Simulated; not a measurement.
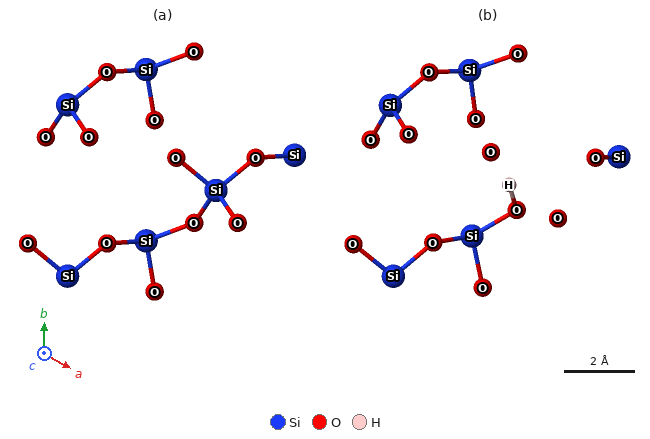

Left: perfect SiO2. Right: the same region with a pair of point defects, after relaxing the atoms in a supercell of 72 sites. Style: ball-and-stick. Shown: the atoms within 4.6 Å of one point, in a slice 4.2 Å thick across the line of sight, along the c axis.

These are results of an electronic-structure code, DFT, PBEsol, PAW, plane waves, not measurements. Settings: plane-wave cutoff 420 eV; k-point mesh 1 × 1 × 1; mesh shifted by (0.25, 0.25, 0.25); collinear spin. Fermi-Dirac smearing of 0.01 eV. A uniform background neutralises the charged cell. The axes drawn are those of the host's conventional cell.

**Which defect is it?**

A silicon atom is taken out (a vacancy) and an extra hydrogen atom is put between the host's atoms (an interstitial), the two sites 3.6 Å apart.

The charge state of the cell is −2.

**What does the relaxation do around it?**

Around the empty Si site the host had 4 O at 1.62 Å; after relaxation the nearest atoms are 1 H at 1.06 Å. The H atom starts with 1 O at 1.73 Å around its place and ends with 1 O at 1.11 Å. Of the host's atoms, an oxygen atom moves furthest from its site, by 0.68 Å. The H atom itself moves 2.62 Å from where it was put. The cell's net moment is 1.00 μB.

Limits of the set-up: the cell is charged, on a uniform background, and energies carry no finite-size correction.

Run time: the PBEsol relaxation behind this (72 atoms in its input) took 19 min on 7 threads of Arm Neoverse V2. Launch command: `dft run in.yaml --threads 7 --pin off --max-ram 26600MiB --runs-dir r --events-out ev --progress --plain`. The machine was shared, and the program was a development build.
